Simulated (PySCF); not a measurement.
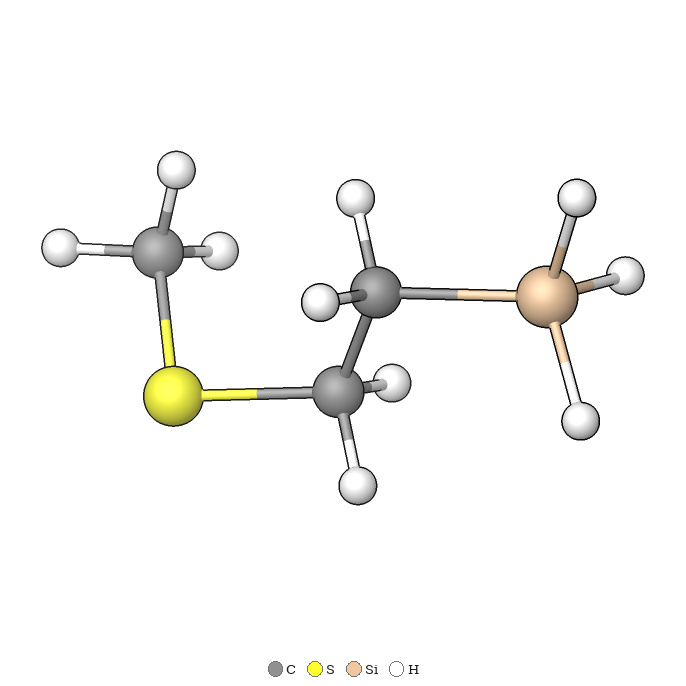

Rendered structure (ball-and-stick style). Every bond is drawn as one stick, whatever its order.

Computed geometry: PBE0-D3(BJ)/def2-SVP optimisation. No frequency run is at hand to confirm it as a minimum.

What does the picture show?

Formula C₃H₁₀SSi. As SMILES it reads `CSCC[SiH3]`. It has no ring. Among its groups: thioether, Si–H bond. The point group is C1. Coordination: 3 C tetrahedral; 1 S bent; 1 Si tetrahedral.

The parts below concern this one geometry. Atoms keep their numbers from picture to picture.

Dipole moment

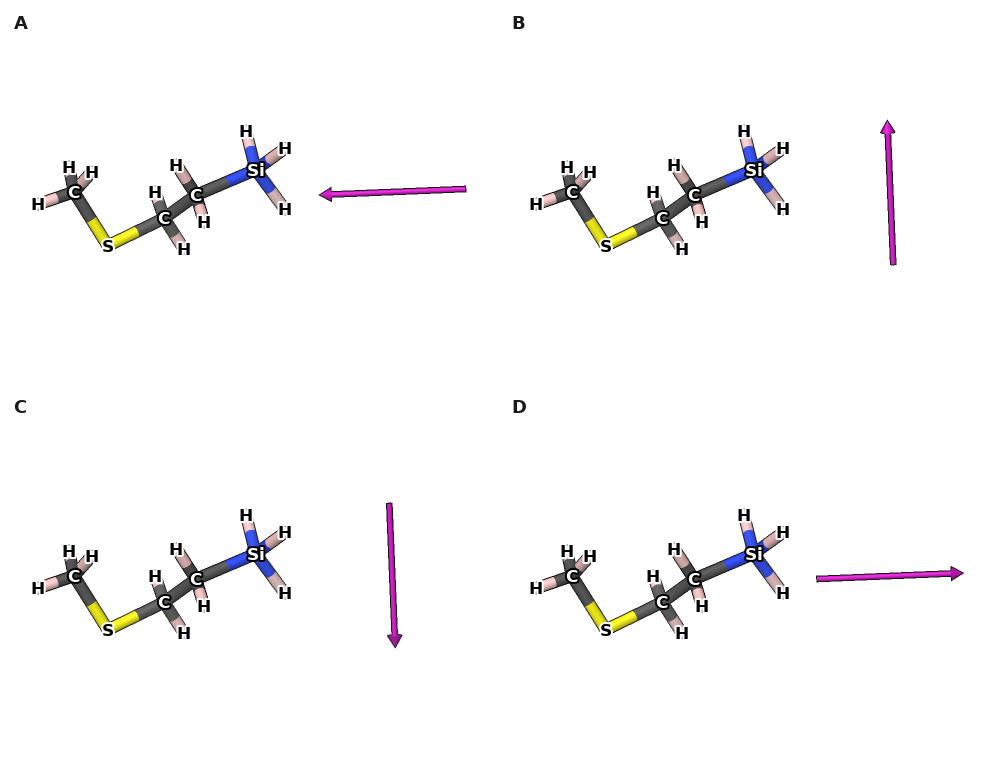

The same molecule four times, each with an arrow. No frequency run is at hand to confirm it as a minimum. Level of theory: ωB97X-D/pcSseg-1, gas phase (PySCF 2.14.0).

Which arrow points along the dipole moment, from the negative to the positive end?

Answer. B. The dipole moment is 1.44 D.

Bond orders

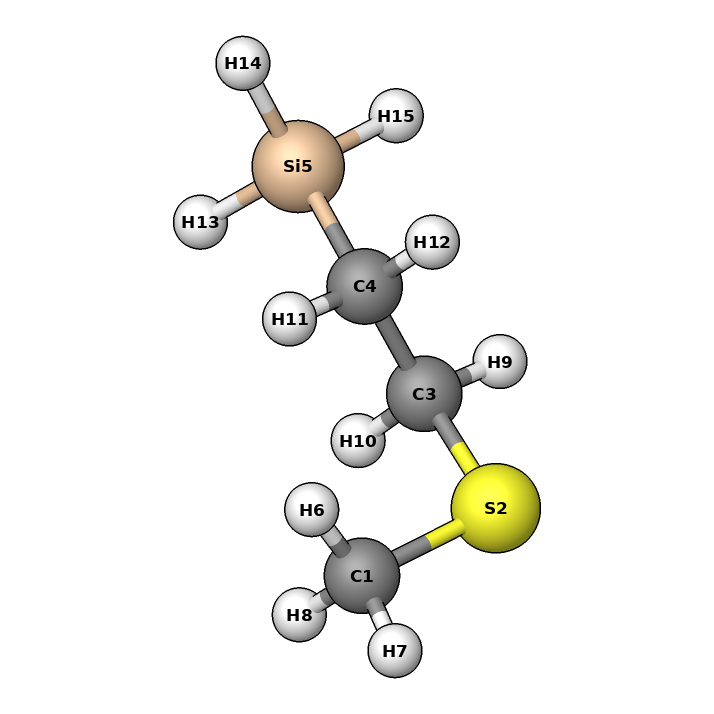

Every bond is drawn as one stick. No frequency run is at hand to confirm it as a minimum. Computed with PBE0/6-31G (PySCF 2.14.0).

List the Mayer bond orders of C1–S2, C1–H6, C1–H7, C1–H8, S2–C3, C3–C4, C3–H9, C3–H10, C4–Si5, C4–H11, C4–H12, Si5–H13, Si5–H14, Si5–H15.

| bond | Mayer order | length (Å) |
| --- | --- | --- |
| C1–S2 | 0.94 | 1.803 |
| C1–H6 | 0.92 | 1.100 |
| C1–H7 | 0.93 | 1.099 |
| C1–H8 | 0.92 | 1.101 |
| S2–C3 | 0.95 | 1.816 |
| C3–C4 | 0.92 | 1.522 |
| C3–H9 | 0.92 | 1.102 |
| C3–H10 | 0.91 | 1.103 |
| C4–Si5 | 0.86 | 1.889 |
| C4–H11 | 0.92 | 1.104 |
| C4–H12 | 0.92 | 1.103 |
| Si5–H13 | 0.93 | 1.497 |
| Si5–H14 | 0.93 | 1.495 |
| Si5–H15 | 0.93 | 1.496 |

NMR shielding

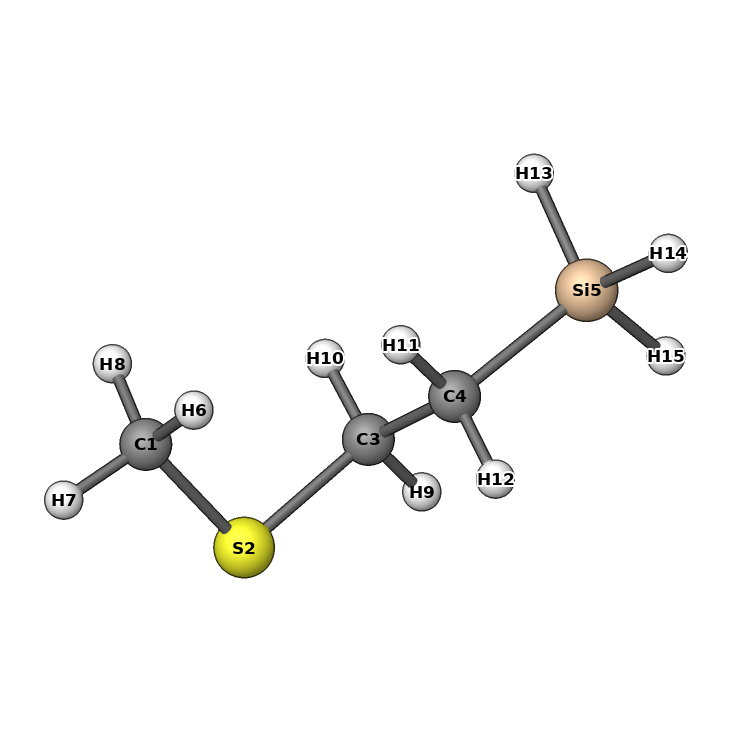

The questions are on isotropic NMR shieldings of the H atoms. No frequency run is at hand to confirm it as a minimum. Level of theory: GIAO CAM-B3LYP/pcSseg-1 NMR shielding, non-relativistic, gas phase (PySCF 2.14.0).

Which H atom is the most shielded (lowest chemical shift)?

Answer. H12 (30.77 ppm).

Which H atom is the least shielded (highest chemical shift)?

Answer. H14 (27.42 ppm).

How wide is the range of H shifts?

Answer. 3.35 ppm.

Give the isotropic NMR shieldings of the H atoms atom by atom.

| atom | σ (ppm) |
| --- | --- |
| H6 | 29.08 |
| H7 | 29.52 |
| H8 | 29.67 |
| H9 | 29.20 |
| H10 | 29.20 |
| H11 | 30.23 |
| H12 | 30.77 |
| H13 | 27.64 |
| H14 | 27.42 |
| H15 | 27.59 |

Wall times with 15 atoms in the input: PBE0/6-31G NMR shielding, 7.4 s; wB97X-D/pcSseg-1 NMR shielding, 18 s; CAM-B3LYP/pcSseg-1 NMR shielding, 19 s; PBE0-D3(BJ)/def2-SVP geometry optimisation, 27 s. They ran on one thread of Arm Neoverse V1. The times give a sense of scale, and aren't a controlled comparison. The hosts were shared with other jobs, which can slow a run.
